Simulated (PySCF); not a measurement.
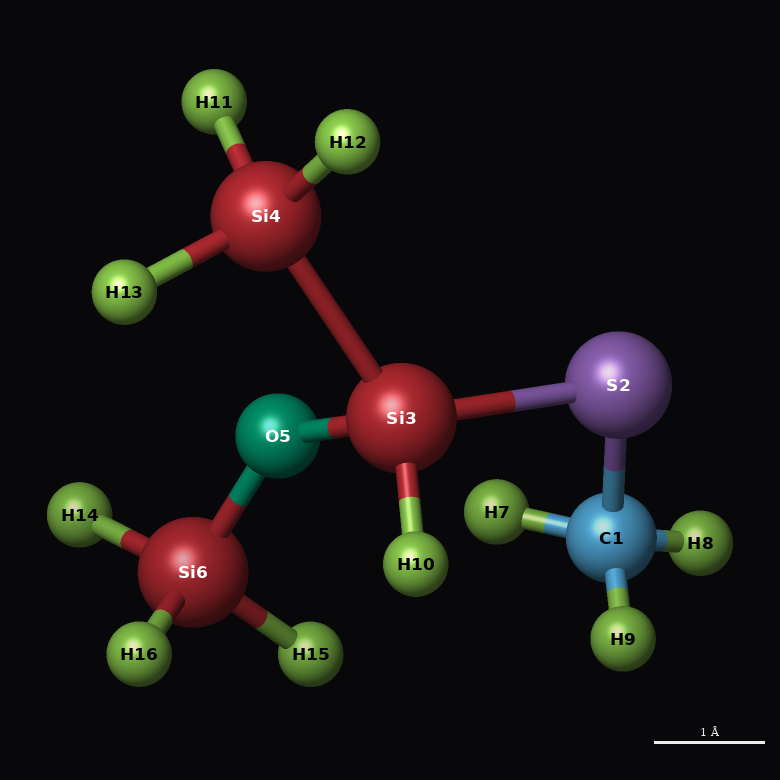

Numbered structure. Geometry: a frame of a GFN2-xTB molecular-dynamics simulation, not a minimum.

Estimate the angles S2–C1–H8, S2–Si3–Si4, S2–Si3–O5, Si3–Si4–H11, Si3–Si4–H12, Si3–Si4–H13, Si3–O5–Si6, Si4–Si3–O5, Si4–Si3–H10, O5–Si3–H10, O5–Si6–H14, O5–Si6–H16.

```tsv
angle	degrees
S2–C1–H8	116.5
S2–Si3–Si4	120.7
S2–Si3–O5	107.3
Si3–Si4–H11	120.7
Si3–Si4–H12	110.7
Si3–Si4–H13	103.6
Si3–O5–Si6	136.0
Si4–Si3–O5	88.6
Si4–Si3–H10	127.1
O5–Si3–H10	106.2
O5–Si6–H14	111.1
O5–Si6–H16	101.1
```

The PBE0/pcSseg-1 NMR shielding run behind this (16 atoms in its input) took 61 s on one thread (processor not recorded).
